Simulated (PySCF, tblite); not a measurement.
# C4H11N: protonation, NMR shifts, part 3 of 3

tblite 0.8.0 and PySCF 2.14.0. Atoms count from 0.

## 13. Single point (C4H12N+): wB97X-D3(BJ)/def2-TZVP in dimethylsulfoxide

Geometry: PBE0-D3(BJ)/def2-SVP.

What the job is given:

```
{"job": {"kind": "sp", "xc": "wB97X", "basis": "def2-TZVP", "d3": "d3bj", "grid": 2, "solvent": "dimethylsulfoxide"}, "charge": 1, "multiplicity": 1}
C      2.390648    -0.286403     0.367423
C      0.933683    -0.535378     0.058667
N      0.174560     0.751997    -0.057170
C     -1.277651     0.640916    -0.426914
C     -2.104835    -0.024079     0.646947
H      2.527382     0.226970     1.331733
H      2.913204    -1.250630     0.435380
H      2.887663     0.298483    -0.422125
H      0.442509    -1.124877     0.844104
H      0.794787    -1.061434    -0.897104
H      0.255677     1.263516     0.831854
H     -1.621315     1.667859    -0.618409
H     -1.312650     0.091560    -1.378998
H     -3.160116     0.003875     0.341198
H     -2.033344     0.506292     1.609522
H     -1.841148    -1.080107     0.797891
H      0.649523     1.345079    -0.749311
```

Output:

```text
final grid: 120288 points
cycle   1  E = -214.4665960920  dE = -2.303e-03  |g| = 2.258e-02  |ddm| = 2.032e-01
cycle   2  E = -214.4667737908  dE = -1.777e-04  |g| = 1.439e-02  |ddm| = 5.985e-02
cycle   3  E = -214.4668205887  dE = -4.680e-05  |g| = 4.191e-03  |ddm| = 1.352e-02
cycle   4  E = -214.4668280733  dE = -7.485e-06  |g| = 1.246e-03  |ddm| = 1.163e-02
cycle   5  E = -214.4668285786  dE = -5.052e-07  |g| = 3.414e-04  |ddm| = 2.830e-03
cycle   6  E = -214.4668286110  dE = -3.244e-08  |g| = 4.610e-05  |ddm| = 5.162e-04
cycle   7  E = -214.4668286124  dE = -1.427e-09  |g| = 1.057e-05  |ddm| = 2.384e-04
converged SCF energy = -214.4668286124
```

It took 13 s on 1 thread of Arm Neoverse V1, shared host; peak memory 0.92 GiB.

## 14. Protonation: wB97X-D3(BJ)/def2-TZVP

This step combines the energies above: geometries from PBE0-D3(BJ)/def2-SVP, zero-point and thermal terms from PBE0-D3(BJ)/def2-SVP.

What the job is given:

```
{"job": {"kind": "pa", "geom": {"xc": "PBE0", "basis": "def2-SVP", "d3": "d3bj", "grid": 1}, "hess": 1, "level": {"xc": "wB97X", "basis": "def2-TZVP", "d3": "d3bj", "solvents": ["dimethylsulfoxide"]}}, "charge": 0, "multiplicity": 1}
C      2.375616    -0.282822     0.358802
C      0.901159    -0.520777     0.093158
N      0.188719     0.729884    -0.030639
C     -1.207096     0.639942    -0.395844
C     -2.135122    -0.042223     0.606748
H      2.525055     0.238741     1.318689
H      2.930506    -1.231418     0.409904
H      2.813592     0.342672    -0.433103
H      0.496370    -1.196562     0.879441
H      0.782656    -1.068939    -0.858813
H      0.299793     1.282960     0.817105
H     -1.572485     1.663071    -0.589267
H     -1.267673     0.115330    -1.366129
H     -3.175290    -0.042656     0.245123
H     -2.119921     0.479491     1.577949
H     -1.847869    -1.089782     0.786032
```

Output (the driver's rows laid out field by field):

```text
protonation site by site, wB97X-D3(BJ)/def2-TZVP // PBE0-D3(BJ)/def2-SVP

row 1
  formula                 C4H12N
  charge                  1
  multiplicity            1
  smiles                  CC[NH2+]CC
  kept                    yes
  pieces                  1
  point_group             C1
  atom                    2
  element                 N
  electronic              998.38
  enthalpy                963.88
  free_energy             931.93
  solution                dimethylsulfoxide 1176.22
  share_gas               1.0
  share_solution          dimethylsulfoxide 1.0
```

It took 14 min on 1 thread of Arm Neoverse V1, shared host; peak memory 0.92 GiB.

Energy given off on adding a proton (kJ/mol, gas phase, 298 K for the thermal columns):

| site | product | electronic | enthalpy | free energy |
| --- | --- | --- | --- | --- |
| N2 | CC[NH2+]CC | 998.4 | 963.9 | 931.9 |

Free energies in a continuum (kJ/mol, same sign; the bare proton is left unsolvated, so these are no solution acidities or basicities): dimethylsulfoxide: N2 1176.2.

## 15. NMR shifts: GIAO PBE0/pcSseg-1

Settings changed since step 14:

```diff
@@ -1,2 +1,2 @@
-{"job": {"kind": "pa", "geom": {"xc": "PBE0", "basis": "def2-SVP", "d3": "d3bj", "grid": 1}, "hess": 1, "level": {"xc": "wB97X", "basis": "def2-TZVP", "d3": "d3bj", "solvents": ["dimethylsulfoxide"]}}, "charge": 0, "multiplicity": 1}
+{"job": {"kind": "nmr", "xc": "PBE0", "basis": "pcSseg-1", "pop": false}, "charge": 0, "multiplicity": 1}
 C      2.375616    -0.282822     0.358802
```

With the program's defaults for keys left out, this is: GIAO PBE0/pcSseg-1 NMR shielding, non-relativistic, gas phase.

Output:

```text
coarse grid: 12232 points
cycle   1  E = -213.4312875093  dE =  2.484e-01  |g| = 3.984e-01  |ddm| = 3.221e+00
cycle   2  E = -213.4244758917  dE =  6.812e-03  |g| = 4.452e-01  |ddm| = 8.033e-01
cycle   3  E = -213.4734963854  dE = -4.902e-02  |g| = 4.194e-02  |ddm| = 4.365e-01
cycle   4  E = -213.4737524002  dE = -2.560e-04  |g| = 2.161e-02  |ddm| = 4.702e-02
cycle   5  E = -213.4738491350  dE = -9.673e-05  |g| = 4.361e-03  |ddm| = 2.018e-02
cycle   6  E = -213.4738530745  dE = -3.940e-06  |g| = 6.515e-04  |ddm| = 3.941e-03
final grid: 114920 points
cycle   7  E = -213.5018160176  dE = -3.211e-05  |g| = 8.176e-03  |ddm| = 2.623e-02
cycle   8  E = -213.5018108921  dE =  5.125e-06  |g| = 9.381e-03  |ddm| = 1.497e-02
cycle   9  E = -213.5018333940  dE = -2.250e-05  |g| = 4.051e-04  |ddm| = 8.124e-03
cycle  10  E = -213.5018334194  dE = -2.548e-08  |g| = 2.214e-04  |ddm| = 5.143e-04
cycle  11  E = -213.5018334294  dE = -9.991e-09  |g| = 2.883e-05  |ddm| = 1.862e-04
cycle  12  E = -213.5018334296  dE = -1.635e-10  |g| = 8.929e-06  |ddm| = 3.691e-05
converged SCF energy = -213.5018334296

GIAO shielding tensors (ppm)
atom      isotropic    diamagn.    paramagn.     s11        s22        s33       span
  0 C      166.183     245.529     -79.346    152.122    161.507    184.920     32.798
  1 C      141.006     246.332    -105.325    123.467    132.568    166.984     43.517
  2 N      203.234     321.196    -117.962    163.464    205.584    240.655     77.190
  3 C      138.308     243.003    -104.696    115.634    131.505    167.784     52.150
  4 C      168.903     248.656     -79.754    146.988    174.749    184.971     37.983
  5 H       30.429      29.253       1.176     26.501     28.816     35.969      9.469
  6 H       30.125      27.804       2.321     26.028     27.382     36.964     10.936
  7 H       29.929      28.610       1.319     26.228     27.816     35.743      9.514
  8 H       28.241      32.003      -3.762     22.522     29.262     32.938     10.417
  9 H       29.279      31.634      -2.356     24.971     28.750     34.115      9.144
 10 H       31.958      35.276      -3.318     23.759     32.875     39.240     15.481
 11 H       28.325      29.577      -1.252     22.342     28.240     34.393     12.051
 12 H       28.735      30.590      -1.855     23.649     28.793     33.763     10.113
 13 H       30.468      28.238       2.229     26.417     27.690     37.295     10.878
 14 H       30.809      29.948       0.862     27.340     28.659     36.429      9.089
 15 H       29.591      30.707      -1.116     24.939     29.624     34.210      9.271
```

Run time: 11 s. Hardware: 1 thread of Arm Neoverse V1, shared host; peak memory 0.75 GiB.

The references, computed at this level on geometries of the same kind, shield at (ppm): $^{1}$H TMS 31.27, $^{13}$C TMS 184.4, $^{15}$N NH3 265.7. Their shielding less the atom's gives the shift. The references are single molecules in the gas phase, so shifts against H2O, NH3, PH3, H3PO4 or CFCl3 are not on the usual liquid scales and can be off by tens of ppm. Atoms listed in one row are averaged.

| atoms | environment | σ (ppm) | δ (ppm) | δ scaled to CDCl3 |
| --- | --- | --- | --- | --- |
| C1, C3 | sp3 CH2 bonded to N | 139.7 | 44.8 | 42.9 |
| C0, C4 | methyl carbon | 167.5 | 16.9 | 15.9 |
| H8, H9, H11, H12 | hydrogen on an sp3 CH2 bonded to N | 28.64 | 2.62 | 2.70 |
| H5, H6, H7, H13, H14, H15 | hydrogen on a methyl carbon | 30.23 | 1.04 | 1.20 |
| H10 | hydrogen on an amine nitrogen | 31.96 | -0.69 | – |
| N2 | amine nitrogen | 203.2 | 62.4 | – |

The scaled column applies a straight-line fit of computed shieldings to shifts measured in CDCl3 (root-mean-square error 0.21 ppm for H, 2.0 ppm for C).

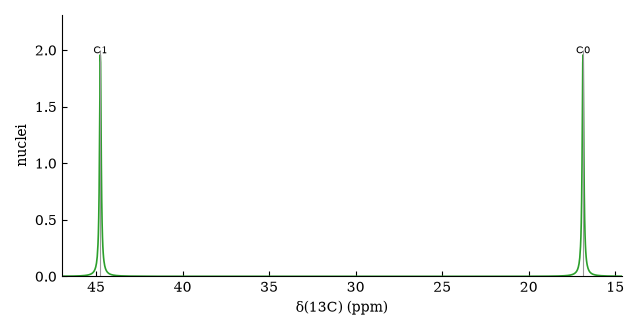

$^{13}$C lines at the computed shifts, without couplings. Lines are broadened to a width of 0.11 ppm (Lorentzian).

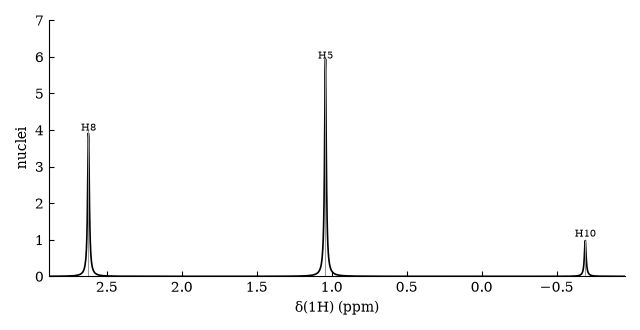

$^{1}$H lines at the computed shifts, without couplings. Lines are broadened to a width of 0.01 ppm (Lorentzian).

## 16. NMR shifts (C₄H₁₂N+): GIAO PBE0/pcSseg-1

What the job is given:

```
{"job": {"kind": "nmr", "xc": "PBE0", "basis": "pcSseg-1", "pop": false}, "charge": 1, "multiplicity": 1}
C      2.390648    -0.286403     0.367423
C      0.933683    -0.535378     0.058667
N      0.174560     0.751997    -0.057170
C     -1.277651     0.640916    -0.426914
C     -2.104835    -0.024079     0.646947
H      2.527382     0.226970     1.331733
H      2.913204    -1.250630     0.435380
H      2.887663     0.298483    -0.422125
H      0.442509    -1.124877     0.844104
H      0.794787    -1.061434    -0.897104
H      0.255677     1.263516     0.831854
H     -1.621315     1.667859    -0.618409
H     -1.312650     0.091560    -1.378998
H     -3.160116     0.003875     0.341198
H     -2.033344     0.506292     1.609522
H     -1.841148    -1.080107     0.797891
H      0.649523     1.345079    -0.749311
```

With the program's defaults for keys left out, this is: GIAO PBE0/pcSseg-1 NMR shielding, non-relativistic, gas phase.

Output:

```text
coarse grid: 12848 points
cycle   1  E = -213.8095032014  dE =  5.095e-01  |g| = 3.880e-01  |ddm| = 3.238e+00
cycle   2  E = -213.8041010363  dE =  5.402e-03  |g| = 4.496e-01  |ddm| = 7.723e-01
cycle   3  E = -213.8495582027  dE = -4.546e-02  |g| = 5.163e-02  |ddm| = 3.204e-01
cycle   4  E = -213.8499686524  dE = -4.104e-04  |g| = 2.130e-02  |ddm| = 4.092e-02
cycle   5  E = -213.8500626421  dE = -9.399e-05  |g| = 4.248e-03  |ddm| = 1.450e-02
cycle   6  E = -213.8500668779  dE = -4.236e-06  |g| = 5.494e-04  |ddm| = 4.118e-03
final grid: 120288 points
cycle   7  E = -213.8766646128  dE = -3.885e-05  |g| = 8.155e-03  |ddm| = 2.477e-02
cycle   8  E = -213.8766617115  dE =  2.901e-06  |g| = 8.923e-03  |ddm| = 1.198e-02
cycle   9  E = -213.8766815568  dE = -1.985e-05  |g| = 3.961e-04  |ddm| = 6.263e-03
cycle  10  E = -213.8766815803  dE = -2.353e-08  |g| = 2.197e-04  |ddm| = 3.999e-04
cycle  11  E = -213.8766815898  dE = -9.471e-09  |g| = 3.304e-05  |ddm| = 1.335e-04
cycle  12  E = -213.8766815900  dE = -2.160e-10  |g| = 7.379e-06  |ddm| = 2.838e-05
converged SCF energy = -213.8766815900

GIAO shielding tensors (ppm)
atom      isotropic    diamagn.    paramagn.     s11        s22        s33       span
  0 C      170.759     246.366     -75.607    158.954    167.301    186.022     27.068
  1 C      137.653     251.319    -113.666    106.000    137.451    169.506     63.506
  2 N      180.356     325.698    -145.343    164.468    173.054    203.545     39.076
  3 C      135.419     248.819    -113.400    109.365    125.502    171.389     62.024
  4 C      172.931     247.827     -74.896    159.934    173.828    185.032     25.098
  5 H       29.781      28.081       1.699     25.320     27.742     36.280     10.961
  6 H       29.054      26.106       2.947     24.475     25.819     36.867     12.391
  7 H       29.731      27.889       1.842     25.362     27.576     36.254     10.892
  8 H       27.792      32.442      -4.650     21.879     29.720     31.777      9.898
  9 H       28.398      31.942      -3.544     23.343     28.464     33.387     10.044
 10 H       27.758      33.864      -6.106     22.045     25.926     35.302     13.257
 11 H       27.779      29.033      -1.254     22.292     26.937     34.108     11.816
 12 H       28.040      30.728      -2.687     23.420     27.369     33.332      9.912
 13 H       29.190      26.215       2.975     24.672     25.810     37.089     12.418
 14 H       29.959      28.832       1.127     25.764     27.599     36.516     10.752
 15 H       29.486      29.743      -0.257     24.656     28.753     35.047     10.391
 16 H       27.227      33.112      -5.886     20.211     25.535     35.934     15.723
```

It took 12 s on 1 thread of Arm Neoverse V1, shared host; peak memory 0.77 GiB.

The references, computed at this level on geometries of the same kind, shield at (ppm): $^{1}$H TMS 31.27, $^{13}$C TMS 184.4, $^{15}$N NH3 265.7. Their shielding less the atom's gives the shift. The references are single molecules in the gas phase, so shifts against H2O, NH3, PH3, H3PO4 or CFCl3 are not on the usual liquid scales and can be off by tens of ppm. Atoms listed in one row are averaged.

| atoms | environment | σ (ppm) | δ (ppm) |
| --- | --- | --- | --- |
| C1, C3 | carbon bonded to C, N, 2 H | 136.5 | 47.9 |
| C0, C4 | carbon bonded to C, 3 H | 171.8 | 12.6 |
| H10, H16 | hydrogen on a nitrogen bonded to 2 C | 27.49 | 3.77 |
| H8, H9, H11, H12 | hydrogen on a carbon bonded to C, N | 28.00 | 3.26 |
| H5, H6, H7, H13, H14, H15 | hydrogen on a carbon bonded to C | 29.53 | 1.73 |
| N2 | nitrogen bonded to 2 C, 2 H | 180.4 | 85.3 |

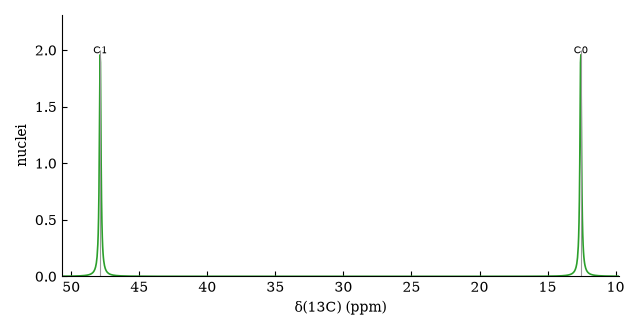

$^{13}$C lines at the computed shifts, without couplings. Lines are broadened to a width of 0.14 ppm (Lorentzian).

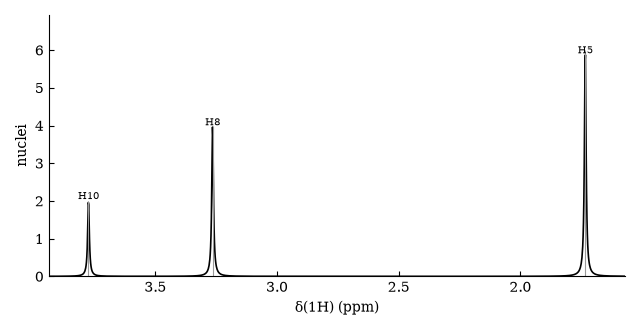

$^{1}$H lines at the computed shifts, without couplings. Lines are broadened to a width of 0.01 ppm (Lorentzian).

## 17. Spectra of the species

What the job is given:

```
{"job": {"kind": "pa", "geom": {"xc": "PBE0", "basis": "def2-SVP", "d3": "d3bj", "grid": 1}, "hess": 1, "level": {"xc": "wB97X", "basis": "def2-TZVP", "d3": "d3bj", "solvents": ["dimethylsulfoxide"]}, "spectra": true}, "charge": 0, "multiplicity": 1}
C      2.375616    -0.282822     0.358802
C      0.901159    -0.520777     0.093158
N      0.188719     0.729884    -0.030639
C     -1.207096     0.639942    -0.395844
C     -2.135122    -0.042223     0.606748
H      2.525055     0.238741     1.318689
H      2.930506    -1.231418     0.409904
H      2.813592     0.342672    -0.433103
H      0.496370    -1.196562     0.879441
H      0.782656    -1.068939    -0.858813
H      0.299793     1.282960     0.817105
H     -1.572485     1.663071    -0.589267
H     -1.267673     0.115330    -1.366129
H     -3.175290    -0.042656     0.245123
H     -2.119921     0.479491     1.577949
H     -1.847869    -1.089782     0.786032
```

Output:

```text
nmr CCNCC +0: GIAO PBE0/pcSseg-1 NMR shielding, non-relativistic, gas phase
nmr CC[NH2+]CC +1: GIAO PBE0/pcSseg-1 NMR shielding, non-relativistic, gas phase
```

It took 23 s on 1 thread of Arm Neoverse V1, shared host; peak memory 0.77 GiB.

This step only lists the spectra that were run on the species above.

## 18. Outcome

What follows sums up all 3 parts.

```
                                                                    quantity                  value
                                   strongest single infrared mode (GFN2-xTB)  2811 cm⁻¹, 106 km/mol
                                                zero-point energy (GFN2-xTB)          92.1 kcal/mol
                                                                 point group                     C1
                                        rotational constants (main isotopes)  13.05, 2.39, 2.23 GHz
                          proton affinity (−ΔH), N2 (wB97X-D3(BJ)/def2-TZVP)           963.9 kJ/mol
$^{13}$C shifts against TMS (PBE0/pcSseg-1, means over atoms taken as alike)         44.8, 16.9 ppm
 $^{1}$H shifts against TMS (PBE0/pcSseg-1, means over atoms taken as alike)  2.62, 1.04, -0.69 ppm
                                 $^{15}$N shifts against NH3 (PBE0/pcSseg-1)               62.4 ppm
```

What this shows: All 42 modes are real, so the xTB geometry is a minimum. The strongest single mode, at 2811 cm⁻¹, moves mainly H8. GFN2-xTB is a fitted tight-binding method: band positions and strengths are rough. Its intensities can rank the bands wrongly. Relaxing lowered the energy by 0.042 eV in 5 steps; the close pair that moved most is C0–H5, from 1.088 to 1.103 Å (PBE0/def2-SVP). The proton affinity (−ΔH) at N2 is 963.9 kJ/mol at wB97X-D3(BJ)/def2-TZVP; zero-point and thermal terms move it by -34.5 kJ/mol from the electronic value. C1, C3 (mean) (sp3 CH2 bonded to N) lies farthest downfield among carbon, at 44.8 ppm; pulled downfield by the heteroatom. The most deshielded hydrogen is H8, H9, H11, H12 (mean) (hydrogen on an sp3 CH2 bonded to N), at 2.62 ppm: its carbon carries N, hence the downfield position. At PBE0/pcSseg-1: The largest span, 77 ppm, is at N2, where the paramagnetic term is -118 ppm.
